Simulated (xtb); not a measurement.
**singlet C4H4O: levels of theory compared**

We compute a comparison of 3 runs (GFN2-xTB, GFN0-xTB, GFN1-xTB) of singlet C4H4O. 

Program for the calculation: xtb 6.7.1.

**1. Starting point**

The species is C4H4O (9 atoms), meant as a singlet with charge 0. As SMILES of the parent species, `[O-][C]1C=CC1`. Geometry: relaxed at GFN2-xTB. That shape belongs to the parent species and isn't relaxed for this state.

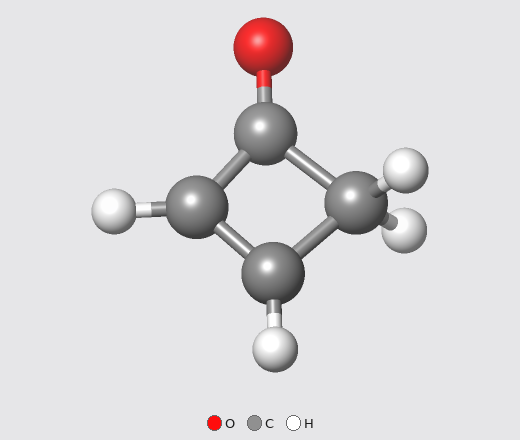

Viewed from a chosen angle; oxygen red, carbon grey, hydrogen white.

**2. Energy and gradient at GFN2-xTB (run 1)**

Input file coord:

```
$coord
      2.544440637764     -2.378163636058      2.549807459958  o
      1.325094855849     -0.943445767719      1.097345063309  c
      1.768764755388      1.164165779076     -0.449868201228  c
     -0.757836867759      1.377345783195     -1.220706384725  c
     -1.520794893315     -0.897922265377      0.322330585077  c
      3.443156588113      2.266632000182     -0.881330470003  h
     -1.782011735522      2.527074054678     -2.552849919018  h
     -2.165002529200     -2.560635590652     -0.738297099630  h
     -2.855791914057     -0.555050357325      1.873587863521  h
$end
```

The run is started by

```bash
$ xtb --grad --json --gfn 2 -- coord > xtb.out 2> xtb.err
```

Standard output:

```text
* xtb version 6.7.1
[...]
          :  # basis functions                  24          :
[...]
          :  # electrons                        26          :
[...]
          :  Hamiltonian                  GFN2-xTB          :
[...]
          :  net charge                          0          :
          :  unpaired electrons                  0          :
[...]
   *** convergence criteria satisfied after 11 iterations ***
[...]
         ::                     SUMMARY                     ::
         :::::::::::::::::::::::::::::::::::::::::::::::::::::
         :: total energy             -14.578341668802 Eh    ::
         :: gradient norm              0.151443906516 Eh/a0 ::
         :: HOMO-LUMO gap              2.380361601067 eV    ::
         ::.................................................::
         :: SCC energy               -14.759192073708 Eh    ::
         :: -> isotropic ES            0.026717605196 Eh    ::
         :: -> anisotropic ES          0.000344063278 Eh    ::
         :: -> anisotropic XC          0.008018197071 Eh    ::
         :: -> dispersion             -0.004385838715 Eh    ::
         :: repulsion energy           0.180850404906 Eh    ::
         :: add. restraining           0.000000000000 Eh    ::
         :: total charge              -0.000000000000 e     ::
         :::::::::::::::::::::::::::::::::::::::::::::::::::::
[...]
        13        2.0000           -0.4040868             -10.9958 (HOMO)
        14                         -0.3166101              -8.6154 (LUMO)
[...]
     #   Z          covCN         q      C6AA      α(0)
     1   8 o        0.855    -0.356    20.816     6.117
     2   6 c        3.182     0.241    22.624     7.764
     3   6 c        3.187    -0.051    28.762     8.750
     4   6 c        3.258    -0.002    26.929     8.388
     5   6 c        4.096    -0.087    22.066     6.672
     6   1 h        0.925     0.060     2.194     2.316
     7   1 h        0.926     0.068     2.110     2.271
     8   1 h        0.924     0.063     2.166     2.302
     9   1 h        0.923     0.063     2.162     2.300
[...]
     #   Z sym  total        # sym  WBO       # sym  WBO       # sym  WBO
 ---------------------------------------------------------------------------
     1   8 o    2.078 --     2 c    1.797     4 c    0.150
     2   6 c    3.930 --     1 o    1.797     3 c    1.126     5 c    0.936
     3   6 c    3.977 --     4 c    1.753     2 c    1.126     6 h    0.965
     4   6 c    3.958 --     3 c    1.753     5 c    1.025     7 h    0.969
                             1 o    0.150
     5   6 c    3.987 --     4 c    1.025     9 h    0.960     8 h    0.959
                             2 c    0.936
     6   1 h    0.996 --     3 c    0.965
     7   1 h    0.995 --     4 c    0.969
     8   1 h    0.996 --     5 c    0.959
     9   1 h    0.996 --     5 c    0.960
 ---------------------------------------------------------------------------
[...]
molecular dipole:
                 x           y           z       tot (Debye)
 q only:       -0.771       0.747      -0.800
   full:       -0.901       0.894      -0.957       4.041
molecular quadrupole (traceless):
[...]
          | TOTAL ENERGY              -14.578341668802 Eh   |
          | GRADIENT NORM               0.151443906516 Eh/α |
          | HOMO-LUMO GAP               2.380361601067 eV   |
           -------------------------------------------------
[...]
```

Standard error:

```text
normal termination of xtb
```

Wall time 0.044 s (1 thread of Intel Xeon Platinum 8488C (Sapphire Rapids), shared host).

**3. Energy and forces at GFN0-xTB (run 2)**

Input file .CHRG:

```
0
```

Input file .UHF:

```
0
```

Input file start.xyz:

```xyz
9

O      1.346460    -1.258470     1.349300
C      0.701210    -0.499250     0.580690
C      0.935990     0.616050    -0.238060
C     -0.401030     0.728860    -0.645970
C     -0.804770    -0.475160     0.170570
H      1.822040     1.199450    -0.466380
H     -0.943000     1.337270    -1.350910
H     -1.145670    -1.355030    -0.390690
H     -1.511220    -0.293720     0.991460
```

The run is started by

```bash
$ xtb start.xyz --grad --gfn 0 --json | tee out.txt
```

Standard output:

```text
* xtb version 6.7.1
[...]
          :  # basis functions                  28          :
[...]
          :  # electrons                        26          :
[...]
 Zeroth order Hamiltonian       ...        0 min,  0.000 sec ( 14.046%)
[...]
         ::                     SUMMARY                     ::
         :::::::::::::::::::::::::::::::::::::::::::::::::::::
         :: total energy             -13.843071542193 Eh    ::
         :: gradient norm              0.135285515033 Eh/a0 ::
         :: HOMO-LUMO gap              2.350267984692 eV    ::
         ::.................................................::
         :: H0 energy                -13.967544830688 Eh    ::
         :: repulsion energy           0.182148609527 Eh    ::
         :: electrostat energy        -0.042725855642 Eh    ::
         :: -> Gsolv                   0.000000000000 Eh    ::
         ::    -> Gsasa                0.000000000000 Eh    ::
         ::    -> Gshift               0.000000000000 Eh    ::
         :: dispersion energy         -0.002054350205 Eh    ::
         :: short-range corr.         -0.012895115186 Eh    ::
         :: add. restraining           0.000000000000 Eh    ::
         :: total charge              -0.000000000000 e     ::
         :::::::::::::::::::::::::::::::::::::::::::::::::::::
[...]
        13        2.0000           -0.4067177             -11.0674 (HOMO)
        14                         -0.3203469              -8.7171 (LUMO)
[...]
     #   Z          covCN         q      C6AA      α(0)
     1   8 O        0.855    -0.506    23.847     6.552
     2   6 C        3.182     0.466    20.020     7.284
     3   6 C        3.187    -0.189    34.177     9.513
     4   6 C        3.258    -0.109    31.257     9.020
     5   6 C        4.096    -0.168    26.495     7.403
     6   1 H        0.925     0.149     1.399     1.850
     7   1 H        0.926     0.125     1.571     1.960
     8   1 H        0.924     0.115     1.653     2.011
     9   1 H        0.923     0.116     1.643     2.005
[...]
     #   Z sym  total        # sym  WBO       # sym  WBO       # sym  WBO
 ---------------------------------------------------------------------------
     1   8 O    2.000 --     2 C    1.718     4 C    0.153
     2   6 C    3.890 --     1 O    1.718     3 C    1.163     5 C    0.935
     3   6 C    3.984 --     4 C    1.733     2 C    1.163     6 H    0.965
     4   6 C    3.946 --     3 C    1.733     5 C    1.022     7 H    0.974
                             1 O    0.153
     5   6 C    3.984 --     4 C    1.022     9 H    0.962     8 H    0.962
                             2 C    0.935
     6   1 H    0.988 --     3 C    0.965
     7   1 H    0.991 --     4 C    0.974
     8   1 H    0.989 --     5 C    0.962
     9   1 H    0.989 --     5 C    0.962
 ---------------------------------------------------------------------------
[...]
          | TOTAL ENERGY              -13.843071542193 Eh   |
          | GRADIENT NORM               0.135285515033 Eh/α |
          | HOMO-LUMO GAP               2.350267984692 eV   |
           -------------------------------------------------
[...]
```

Standard error:

```text
normal termination of xtb
```

It took 0.039 s on 1 thread of Intel Xeon Platinum 8488C (Sapphire Rapids), shared host.

**4. Energy and gradient at GFN1-xTB (run 3)**

Input file in.coord:

```
$coord angs
     1.3464600    -1.2584700     1.3493000  O
     0.7012100    -0.4992500     0.5806900  C
     0.9359900     0.6160500    -0.2380600  C
    -0.4010300     0.7288600    -0.6459700  C
    -0.8047700    -0.4751600     0.1705700  C
     1.8220400     1.1994500    -0.4663800  H
    -0.9430000     1.3372700    -1.3509100  H
    -1.1456700    -1.3550300    -0.3906900  H
    -1.5112200    -0.2937200     0.9914600  H
$end
```

The run is started by

```bash
$ xtb in.coord --grad --gfn 1 > run.log
```

Standard output:

```text
* xtb version 6.7.1
[...]
          :  # basis functions                  28          :
[...]
          :  # electrons                        26          :
[...]
          :  Hamiltonian                  GFN1-xTB          :
[...]
          :  net charge                          0          :
          :  unpaired electrons                  0          :
[...]
   *** convergence criteria satisfied after 10 iterations ***
[...]
         ::                     SUMMARY                     ::
         :::::::::::::::::::::::::::::::::::::::::::::::::::::
         :: total energy             -15.222980006100 Eh    ::
         :: gradient norm              0.160210893028 Eh/a0 ::
         :: HOMO-LUMO gap              2.668340050468 eV    ::
         ::.................................................::
         :: SCC energy               -15.397305830799 Eh    ::
         :: -> electrostatic           0.053254122647 Eh    ::
         :: repulsion energy           0.176865312115 Eh    ::
         :: dispersion energy         -0.002539487416 Eh    ::
         :: halogen bond corr.         0.000000000000 Eh    ::
         :: add. restraining           0.000000000000 Eh    ::
         :: total charge               0.000000000000 e     ::
         :::::::::::::::::::::::::::::::::::::::::::::::::::::
[...]
        13        2.0000           -0.4449297             -12.1072 (HOMO)
        14                         -0.3468700              -9.4388 (LUMO)
[...]
     #   Z sym  total        # sym  WBO       # sym  WBO       # sym  WBO
 ---------------------------------------------------------------------------
     1   8 O    1.993 --     2 C    1.741     4 C    0.124
     2   6 C    3.881 --     1 O    1.741     3 C    1.123     5 C    0.936
     3   6 C    3.982 --     4 C    1.767     2 C    1.123     6 H    0.969
     4   6 C    3.959 --     3 C    1.767     5 C    1.022     7 H    0.975
                             1 O    0.124
     5   6 C    3.989 --     4 C    1.022     9 H    0.964     8 H    0.963
                             2 C    0.936
     6   1 H    0.995 --     3 C    0.969
     7   1 H    0.998 --     4 C    0.975
     8   1 H    1.002 --     5 C    0.963
     9   1 H    1.003 --     5 C    0.964
 ---------------------------------------------------------------------------
[...]
          | TOTAL ENERGY              -15.222980006100 Eh   |
          | GRADIENT NORM               0.160210893028 Eh/α |
          | HOMO-LUMO GAP               2.668340050468 eV   |
           -------------------------------------------------
[...]
```

Standard error:

```text
normal termination of xtb
```

Run time: 0.04 s. Hardware: 1 thread of Intel Xeon Platinum 8488C (Sapphire Rapids), shared host.

**5. Overview of the runs**

```
run     level  energy (Eh)  dipole moment (D)  HOMO energy (eV)  LUMO energy (eV)  wall time
  1  GFN2-xTB   -14.578342               4.04            -11.00             -8.62    0.044 s
  2  GFN0-xTB   -13.843072               4.61            -11.07             -8.72    0.039 s
  3  GFN1-xTB   -15.222980               5.00            -12.11             -9.44     0.04 s
```

**6. Summary of results**

| quantity | value |
| --- | --- |
| run 3: total energy | -15.22298 Eh |
| run 3: dipole moment | 5.00 D |
| run 3: HOMO energy | -12.11 eV |
| run 3: LUMO energy | -9.44 eV |
| run 3: HOMO–LUMO gap | 2.67 eV |
| run 3: dispersion energy | -6.67 kJ/mol |
| run 3: largest force on an atom | 5.301 eV/Å |

The dipole moment (its size) runs from 4.04 D (GFN2-xTB) to 5.00 D (GFN1-xTB). The HOMO–LUMO gap runs from 2.35 eV (GFN0-xTB) to 2.67 eV (GFN1-xTB). Force-field and semi-empirical energies have zeros of their own, so their totals don't compare. All runs together took 0.12 s, the longest 0.044 s.
